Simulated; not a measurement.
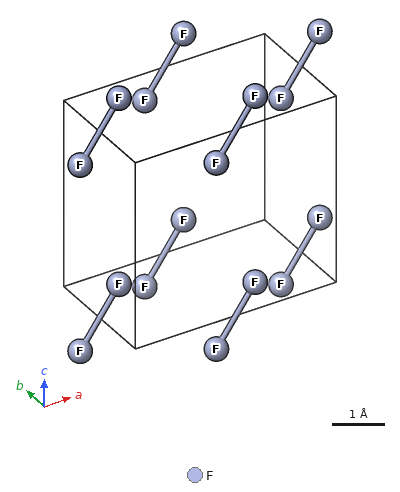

*The structure (ball-and-stick view of the cell 2 times as large as that of the calculation, set on its symmetry axes, seen at an oblique angle).*

Near neighbours in the crystal (not all of them lie inside the picture): F has 1 F at 1.53 Å.

## Single-point calculation, with input and output: F

The run: single-point calculation of F (C2/m, 2 atoms in the cell). Method and program: DFT, LDA, norm-conserving pseudopotentials, the program's default files, scalar-relativistic.

The structure was built on a prototype by a generator; it need not be a known phase. It belongs to a series of runs on one base structure; here: shortest bond scaled by 0.58, norm-conserving files.

### The input
```yaml
crystal:
  lattice:
    - [2.6463212685, 0.0, 0.0]
    - [-1.3231606343, 2.2917814451, 0.0]
    - [0.0, 0.0, 4.287040455]
  atoms:
    - { symbol: F, position: [0.1933333333, 0.5966666667, 0.145] }
    - { symbol: F, position: [0.8066666667, 0.4033333333, 0.855] }
kpoints:
  mp_grid: { grid: [13, 13, 7] }
scf:
  occupations: { method: fermi_dirac, width: 0.05 }
hamiltonian:
  xc: lda
  pseudopotentials: { kind: nc }
output:
  forces: true
  stress: true
  eigenvalues: true
  efg: { contact_densities: true }
  populations: true
```

Launched with:
```bash
dft run input.yaml --threads 1 --pin off --max-ram 2048MiB --backend cpu --events-out ev --progress --plain --runs-dir out
```

### The program's output
```
Error: output.efg without hamiltonian.pseudopotentials.kind: paw|paw_fr|all_electron or hamiltonian.pseudopotentials.kind: all_electron — the all-electron EFG reconstruction needs the PAW one-centre densities; drop the efg request, or set kind: paw (paw_fr under spin-orbit coupling) (under a functional that reads the kinetic-energy density, kind: paw is refused in some combinations and carries risks of its own in the rest: see hamiltonian.xc for the refusals and hamiltonian.pseudopotentials.kind for the risks, both in the input reference; kind: paw is refused beside gw.static_remainder)
```

### Outcome

- outcome: refused by the program
- space group (tolerance 0.01 Å): C2/m (12)
- hardware: 1 thread of Arm Neoverse V1, 24 GiB of memory available, shared host

The program refused the input: “output.efg without hamiltonian.pseudopotentials.kind: paw|paw_fr|all_electron or hamiltonian.pseudopotentials.kind: all_electron — the all-electron EFG reconstruction needs the PAW one-centre densities …”

Cost: the run behind this (2 atoms in its input) lasted 0.02 s of wall time on one thread of Arm Neoverse V1. The machine was shared, so the time is rough. The program was a development build.
